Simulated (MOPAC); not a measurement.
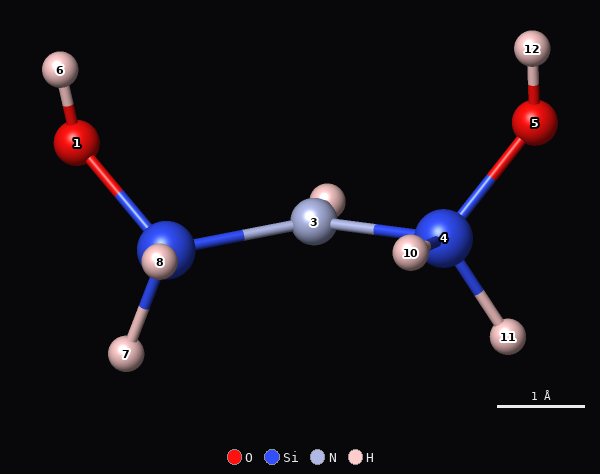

Figure 1. The structure (ball-and-stick view, seen at a tilt; atoms are numbered from 1 in the order of the input).

## Frequency calculation, with input and output: Si₂NH₇O₂ (part 1 of 3)

System: Si₂NH₇O₂, SMILES O[SiH2]N[SiH2]O.
Method: MNDOD, closed shell (MOPAC 23.2.5).

The geometry was optimised with MNDOD.

Input file (h7no2si2.mop):
```
mndod thermo(200,600,200) force aux(precision=9) threads=1
H7NO2Si2, MNDOD

O     -2.433807 +1    -1.422614 +1    -0.054634 +1
Si    -0.732437 +1    -1.495829 +1     0.100523 +1
N      0.035040 +1    -0.039170 +1    -0.585552 +1
Si     1.394796 +1     0.942833 +1     0.021695 +1
O      1.077873 +1     2.612900 +1    -0.164033 +1
H     -3.061761 +1    -0.977318 +1     0.487952 +1
H     -0.343602 +1    -2.660215 +1    -0.607656 +1
H     -0.325045 +1    -1.604454 +1     1.456812 +1
H     -0.279461 +1     0.204847 +1    -1.523983 +1
H      1.612950 +1     0.589394 +1     1.379837 +1
H      2.573205 +1     0.702974 +1    -0.727985 +1
H      0.555006 +1     3.181590 +1     0.374645 +1
```

Run on 1 thread of Arm Neoverse N1, 98 GiB of memory available, shared host.

Launch command:
```bash
mopac h7no2si2.mop
```

Log:
```
MOPAC v23.2.5
MNDOD CALCULATION RESULTS

 *  MNDOD      - The MNDOD Hamiltonian to be used
 *  FORCE      - FORCE CALCULATION SPECIFIED
 *  THREADS=1  - MULTI-THREADING NOT USED
 *  AUX        - OUTPUT AUXILIARY INFORMATION
 *  THERMO     - THERMODYNAMIC QUANTITIES TO BE CALCULATED
mndod thermo(200,600,200) force aux(precision=9) threads=1
 H7NO2Si2, MNDOD

   ATOM   CHEMICAL          X               Y               Z
  NUMBER   SYMBOL      (ANGSTROMS)     (ANGSTROMS)     (ANGSTROMS)

     1       O         -2.43380700  *  -1.42261400  *  -0.05463400  *
     2      Si         -0.73243700  *  -1.49582900  *   0.10052300  *
     3       N          0.03504000  *  -0.03917000  *  -0.58555200  *
     4      Si          1.39479600  *   0.94283300  *   0.02169500  *
     5       O          1.07787300  *   2.61290000  *  -0.16403300  *
     6       H         -3.06176100  *  -0.97731800  *   0.48795200  *
     7       H         -0.34360200  *  -2.66021500  *  -0.60765600  *
     8       H         -0.32504500  *  -1.60445400  *   1.45681200  *
     9       H         -0.27946100  *   0.20484700  *  -1.52398300  *
    10       H          1.61295000  *   0.58939400  *   1.37983700  *
    11       H          2.57320500  *   0.70297400  *  -0.72798500  *
    12       H          0.55500600  *   3.18159000  *   0.37464500  *

          CARTESIAN COORDINATES

    NO.       ATOM           X           Y           Z

     1         O         -2.4338     -1.4226     -0.0546
     2        Si         -0.7324     -1.4958      0.1005
     3         N          0.0350     -0.0392     -0.5856
     4        Si          1.3948      0.9428      0.0217
     5         O          1.0779      2.6129     -0.1640
     6         H         -3.0618     -0.9773      0.4880
     7         H         -0.3436     -2.6602     -0.6077
     8         H         -0.3250     -1.6045      1.4568
     9         H         -0.2795      0.2048     -1.5240
    10         H          1.6130      0.5894      1.3798
    11         H          2.5732      0.7030     -0.7280
    12         H          0.5550      3.1816      0.3746

           Empirical Formula: H7 N O2 Si2  =    12 atoms

      MOLECULAR POINT GROUP   :   Cs

      RHF CALCULATION, NO. OF DOUBLY OCCUPIED LEVELS = 16

          HEAT OF FORMATION =    -169.381593 KCALS/MOLE

          CARTESIAN COORDINATE DERIVATIVES

   NUMBER  ATOM         X            Y            Z

     1       O      0.032909     0.005102     0.014034
     2      Si     -0.008326    -0.013164    -0.015357
     3       N     -0.032786     0.006207     0.012544
     4      Si      0.054505     0.034536     0.019202
     5       O     -0.000934     0.005307     0.068052
     6       H     -0.036310    -0.004220    -0.004172
     7       H     -0.006977    -0.000056    -0.001573
     8       H      0.008145    -0.010497     0.014918
     9       H      0.002654     0.003661    -0.029953
    10       H      0.000516     0.002913    -0.015161
    11       H     -0.025131     0.002646     0.013272
    12       H      0.011736    -0.032436    -0.075806

 DIPOLE           X         Y         Z       TOTAL
 POINT-CHG.    -1.407     0.675     1.285     2.021
 HYBRID        -0.659     0.374     0.440     0.876
 SUM           -2.065     1.048     1.725     2.888

          GRADIENT NORM =   0.15152

          MOLECULAR WEIGHT =  109.23

          ROTATIONAL CONSTANTS IN CM(-1)

          A =    0.27845903   B =    0.04032662   C =    0.03712406

           PRINCIPAL MOMENTS OF INERTIA IN UNITS OF 10**(-40)*GRAM-CM**2

          A =      100.5318   B =      694.1814   C =      754.0660

          ORIENTATION OF MOLECULE IN FORCE CALCULATION

    NO.       ATOM         X         Y         Z

     1          O      -2.3415   -1.4844   -0.4915
     2         Si      -0.6315   -1.4844   -0.4915
     3          N       0.0075    0.1809   -0.4915
     4         Si       1.3734    0.8923    0.4086
     5          O       0.9698    2.4384    1.0173
     6          H      -2.9361   -1.3797    0.2313
     7          H      -0.2590   -2.1748   -1.6718
     8          H      -0.0984   -2.1549    0.6414
     9          H      -0.4010    0.7928   -1.1971
    10          H       1.7289   -0.0123    1.4443
    11          H       2.4881    1.1067   -0.4397
    12          H       0.4741    2.6632    1.7859

    FIRST DERIVATIVES WILL BE USED IN THE CALCULATION OF SECOND DERIVATIVES

          ESTIMATED TIME TO COMPLETE CALCULATION =        1.12 SECONDS

    FOR POINT-GROUP Cs   THERE ARE   2 UNIQUE SYMMETRY FUNCTIONS.

 STEP:   1 TIME =     0.02 SECS, INTEGRAL =      0.02 TIME LEFT: 172799.97
 STEP:   2 TIME =     0.02 SECS, INTEGRAL =      0.03 TIME LEFT: 172799.95
 STEP:   3 TIME =     0.02 SECS, INTEGRAL =      0.05 TIME LEFT: 172799.94
 STEP:   4 TIME =     0.01 SECS, INTEGRAL =      0.05 TIME LEFT: 172799.93
 STEP:   5 TIME =     0.02 SECS, INTEGRAL =      0.07 TIME LEFT: 172799.91
 STEP:   6 TIME =     0.02 SECS, INTEGRAL =      0.09 TIME LEFT: 172799.90
 STEP:   7 TIME =     0.02 SECS, INTEGRAL =      0.10 TIME LEFT: 172799.88
 STEP:   8 TIME =     0.02 SECS, INTEGRAL =      0.12 TIME LEFT: 172799.87
 STEP:   9 TIME =     0.02 SECS, INTEGRAL =      0.13 TIME LEFT: 172799.85
 STEP:  10                       INTEGRAL =      0.13 TIME LEFT: 172799.85
 STEP:  11                       INTEGRAL =      0.13 TIME LEFT: 172799.85
 STEP:  12                       INTEGRAL =      0.13 TIME LEFT: 172799.85
 STEP:  13                       INTEGRAL =      0.13 TIME LEFT: 172799.85
 STEP:  14                       INTEGRAL =      0.13 TIME LEFT: 172799.85
 STEP:  15                       INTEGRAL =      0.13 TIME LEFT: 172799.85
 STEP:  16 TIME =     0.02 SECS, INTEGRAL =      0.15 TIME LEFT: 172799.84
 STEP:  17 TIME =     0.02 SECS, INTEGRAL =      0.16 TIME LEFT: 172799.82
 STEP:  18 TIME =     0.01 SECS, INTEGRAL =      0.17 TIME LEFT: 172799.81
 STEP:  19 TIME =     0.02 SECS, INTEGRAL =      0.19 TIME LEFT: 172799.80
 STEP:  20 TIME =     0.02 SECS, INTEGRAL =      0.20 TIME LEFT: 172799.78
 STEP:  21 TIME =     0.02 SECS, INTEGRAL =      0.22 TIME LEFT: 172799.77
 STEP:  22 TIME =     0.01 SECS, INTEGRAL =      0.23 TIME LEFT: 172799.76
 STEP:  23 TIME =     0.02 SECS, INTEGRAL =      0.24 TIME LEFT: 172799.74
 STEP:  24 TIME =     0.02 SECS, INTEGRAL =      0.26 TIME LEFT: 172799.73
 STEP:  25 TIME =     0.02 SECS, INTEGRAL =      0.27 TIME LEFT: 172799.71
 STEP:  26 TIME =     0.01 SECS, INTEGRAL =      0.28 TIME LEFT: 172799.70
 STEP:  27 TIME =     0.02 SECS, INTEGRAL =      0.30 TIME LEFT: 172799.69
 STEP:  28                       INTEGRAL =      0.30 TIME LEFT: 172799.69
 STEP:  29                       INTEGRAL =      0.30 TIME LEFT: 172799.69
 STEP:  30                       INTEGRAL =      0.30 TIME LEFT: 172799.69
 STEP:  31                       INTEGRAL =      0.30 TIME LEFT: 172799.69
 STEP:  32                       INTEGRAL =      0.30 TIME LEFT: 172799.69
 STEP:  33                       INTEGRAL =      0.30 TIME LEFT: 172799.69
 STEP:  34                       INTEGRAL =      0.30 TIME LEFT: 172799.69
 STEP:  35                       INTEGRAL =      0.30 TIME LEFT: 172799.69
 STEP:  36                       INTEGRAL =      0.30 TIME LEFT: 172799.69

(To convert to Hartree/Bohr^2, multiply by (10^(-21) x N x a0^2)/(4.184 x 627.51) =  0.0642)

           FORCE MATRIX IN MILLIDYNES/ANGSTROM

                  O  1      Si  2       N  3      Si  4       O  5       H  6
 ------------------------------------------------------------------------------
     O    1  12.284779
    Si    2   4.643484  11.316124
     N    3   0.528209   3.474443  11.773360
    Si    4   0.174483   1.127560   3.472014  11.316124
     O    5   0.056821   0.174920   0.528611   4.643484  12.284779
     H    6   8.740024   0.684345   0.070333   0.043440   0.013573   9.139833
     H    7   0.399421   2.980553   0.412506   0.103901   0.029159   0.038651
     H    8   0.379285   2.972320   0.380982   0.098759   0.027621   0.031743
     H    9   0.038558   0.604381   6.231842   0.604411   0.038533   0.012393
     H   10   0.027560   0.098739   0.381217   2.972424   0.378888   0.006794
     H   11   0.029071   0.103642   0.412308   2.980496   0.399265   0.005401
     H   12   0.013684   0.043839   0.070493   0.684457   8.739803   0.004073

                  H  7       H  8       H  9       H 10       H 11       H 12
 ------------------------------------------------------------------------------
     H    7   3.330648
     H    8   0.268738   3.312837
     H    9   0.026066   0.056094   6.856809
     H   10   0.013635   0.035746   0.056209   3.312837
     H   11   0.014247   0.013551   0.026163   0.268738   3.330648
     H   12   0.005347   0.007022   0.012431   0.031743   0.038651   9.139833

          HEAT OF FORMATION =    -169.381593 KCALS/MOLE

          ZERO POINT ENERGY      52.249 KCAL/MOL

           NORMAL COORDINATE ANALYSIS (Total motion = 1 Angstrom)

   Root No.       1         2         3         4         5         6         7         8

                 1 A"      1 A'      2 A"      2 A'      3 A'      3 A"      4 A'      5 A'

                  24.9      72.9     148.4     169.5     189.6     258.8     273.4     568.7

           1   -0.0039   -0.0033    0.0023    0.0035   -0.0072   -0.0277   -0.0448    0.0148
           2    0.0011   -0.0751   -0.0280   -0.0422    0.0196   -0.0831   -0.0554    0.0049
           3   -0.0506   -0.0629    0.0090    0.0114   -0.0051   -0.0002   -0.0012   -0.0032
           4   -0.0043   -0.0040    0.0010    0.0023   -0.0063   -0.0285   -0.0418    0.0049
           5   -0.0016    0.0045    0.0010    0.0116   -0.0236    0.0647   -0.0180    0.0129
           6    0.0446    0.0049   -0.0097    0.0037   -0.0154    0.0039   -0.0150    0.0080
           7   -0.0019   -0.0739    0.0023   -0.0093    0.0006    0.0297    0.0610   -0.0205
           8   -0.0022    0.0325    0.0027    0.0194   -0.0248    0.0355   -0.0433    0.0030
           9   -0.0009    0.0782    0.0010   -0.0302    0.0635    0.0136   -0.0215    0.0374
          10    0.0150   -0.0067   -0.0027   -0.0113    0.0253    0.0668    0.0118   -0.0134
          11    0.0143    0.0013   -0.0030   -0.0045    0.0139   -0.0193    0.0455   -0.0087
          12   -0.0398    0.0037    0.0089   -0.0025   -0.0012    0.0131    0.0093   -0.0002
          13   -0.0156    0.0893   -0.0229    0.0352   -0.0177   -0.0690    0.0403    0.0002
          14   -0.0243    0.0345    0.0036   -0.0047    0.0071   -0.0318    0.0454   -0.0125
          15    0.0418   -0.0209   -0.0183    0.0258   -0.0099   -0.0431    0.0374   -0.0098
          16   -0.0440   -0.0357    0.0122    0.0062    0.0028   -0.0446   -0.0462   -0.0152
          17    0.0642   -0.0922    0.3804    0.2917    0.1790   -0.0993   -0.0720   -0.0115
          18   -0.0927   -0.0867   -0.0415   -0.0343   -0.0197   -0.0119   -0.0003   -0.0268
          19    0.0593    0.0722   -0.0265   -0.0037   -0.0373   -0.0119   -0.0729   -0.0068
          20   -0.0638    0.0501    0.0004   -0.0176    0.0285    0.0850    0.0014    0.1204
          21    0.1007    0.0014   -0.0170    0.0197   -0.0548   -0.0053   -0.0367   -0.0627
          22   -0.0680   -0.0141    0.0317    0.0254   -0.0019   -0.0127   -0.0541    0.0351
          23    0.0540   -0.0046    0.0048    0.0569   -0.0914    0.0748   -0.0391   -0.0604
          24    0.1078    0.0044   -0.0214    0.0200   -0.0592    0.0061   -0.0223   -0.0526
          25   -0.0127   -0.1374    0.0075    0.0340   -0.0399    0.0570    0.1525    0.2618
          26   -0.0150    0.0622    0.0089   -0.0016   -0.0049    0.0682   -0.0853   -0.1272
          27   -0.0057    0.1412    0.0034   -0.0709    0.1008    0.0262   -0.1136   -0.2457
          28    0.1023   -0.0008   -0.0104   -0.0527    0.1031    0.0737    0.0306    0.0813
          29   -0.0133    0.0112    0.0204   -0.0357    0.0331   -0.0037    0.0613   -0.0057
          30   -0.0923    0.0105    0.0310   -0.0153   -0.0117    0.0203    0.0161   -0.0317
          31   -0.0368   -0.0291    0.0007    0.0082   -0.0156    0.0777   -0.0056   -0.0892
          32    0.0904   -0.0700   -0.0310   -0.0034    0.0543   -0.0059    0.0812    0.0228
          33   -0.0906   -0.0443    0.0053    0.0252   -0.0451    0.0345   -0.0062   -0.1000
          34    0.0364    0.1056    0.3283   -0.2517   -0.1550   -0.0836    0.0548    0.0163
          35   -0.0733    0.0750    0.0229   -0.0137   -0.0080   -0.0536    0.0476    0.0257
          36    0.0893   -0.0227    0.1956   -0.1510   -0.0912   -0.0454    0.0454   -0.0126

   Root No.       9        10        11        12        13        14        15        16

                 4 A"      6 A'      5 A"      7 A'      6 A"      8 A'      9 A'      7 A"

                 622.2     660.7     746.5     749.8     834.7     841.0     881.7     958.1

           1   -0.0065    0.0115   -0.0172   -0.0007    0.0298    0.0369    0.0031   -0.0416
           2   -0.0008   -0.0023   -0.0040   -0.0073    0.0008    0.0011   -0.0016    0.0037
           3    0.0061   -0.0020   -0.0064   -0.0020    0.0230    0.0257   -0.0072    0.0053
           4    0.0020    0.0000    0.0055    0.0062   -0.0135   -0.0145    0.0012    0.0105
           5    0.0039    0.0152   -0.0029    0.0330   -0.0046    0.0050    0.0169   -0.0260
           6   -0.0212    0.0152    0.0065   -0.0008   -0.0099   -0.0181   -0.0082   -0.0022
           7   -0.0039    0.0311    0.0078    0.0423    0.0062    0.0023    0.0109    0.0425
           8   -0.0047   -0.0194    0.0092   -0.0432    0.0074   -0.0103   -0.0279    0.0502
           9   -0.0018   -0.0179    0.0035    0.0197    0.0028    0.0220    0.0490    0.0192
          10   -0.0042   -0.0190   -0.0017   -0.0283   -0.0045   -0.0016   -0.0123   -0.0269
          11   -0.0066   -0.0074    0.0074   -0.0079   -0.0167    0.0202    0.0010    0.0066
          12    0.0201    0.0066   -0.0047   -0.0163    0.0017   -0.0123   -0.0142   -0.0050
          13    0.0029    0.0054   -0.0019    0.0072    0.0018   -0.0013    0.0046    0.0149
          14   -0.0034   -0.0095   -0.0185    0.0020    0.0366   -0.0442    0.0003   -0.0352
          15   -0.0077   -0.0047   -0.0023    0.0016   -0.0086    0.0083   -0.0064   -0.0177
          16    0.0803   -0.0995    0.1074    0.0971   -0.1129   -0.1392    0.0353   -0.0793
          17    0.0066   -0.0060    0.0274    0.0284   -0.0021   -0.0135   -0.0151   -0.0030
          18    0.0808   -0.0990    0.0989    0.0791   -0.1019   -0.1274    0.0233   -0.0272
          19    0.0728   -0.0962    0.0903    0.0867    0.1247    0.0777   -0.1342    0.0999
          20   -0.1254    0.0648    0.1046    0.0901    0.0438   -0.0456   -0.1339    0.0516
          21    0.0828   -0.0494   -0.0290   -0.0085    0.0081    0.0419    0.0377   -0.0081
          22   -0.0708    0.0817   -0.1251   -0.1262   -0.1354   -0.1024    0.1038    0.0978
          23    0.1232   -0.0427   -0.1076   -0.0211   -0.0285    0.0347    0.1376    0.0888
          24    0.0921   -0.0601    0.0013    0.0329    0.0354    0.0475    0.0198    0.0175
          25    0.0195   -0.0895   -0.0139   -0.0238    0.0155    0.0177    0.0486    0.0816
          26    0.0231    0.0374   -0.0166   -0.0097    0.0184   -0.0169   -0.0436    0.0963
          27    0.0088    0.1000   -0.0064    0.0781    0.0071    0.0052    0.0068    0.0367
          28    0.1605    0.0787   -0.0682   -0.0217    0.0181   -0.0718   -0.1077    0.0635
          29   -0.0171   -0.0463   -0.1212    0.1026   -0.1107    0.0709   -0.1129    0.1029
          30   -0.0516   -0.0615   -0.0886    0.0802   -0.0887    0.0612   -0.0759    0.0562
          31   -0.1022   -0.0641    0.0639   -0.0587    0.0134    0.0450    0.0773    0.0210
          32    0.0907    0.1028    0.0780   -0.0822    0.1200   -0.0843    0.1166    0.0910
          33   -0.0961   -0.0349    0.0989   -0.0742    0.0543    0.0271    0.1334    0.0632
          34    0.0153    0.0166    0.0341   -0.0306   -0.0110    0.0241    0.0138    0.0060
          35    0.1066    0.1315    0.1404   -0.1230   -0.1448    0.1798   -0.0405   -0.0831
          36   -0.0375   -0.0464   -0.0349    0.0214    0.0460   -0.0536    0.0136   -0.0064

   Root No.      17        18        19        20        21        22        23        24

                 8 A"     10 A'      9 A"     10 A"     11 A'     12 A'     11 A"     12 A"

                 971.6     983.3     998.8    1051.8    1053.2    1075.7    1355.8    2366.3
```

Time and hardware: the MOPAC run behind this (12 atoms in its input) needed 0.34 s of wall time on one thread of Arm Neoverse N1. The machine was shared with other jobs, which can slow a run.
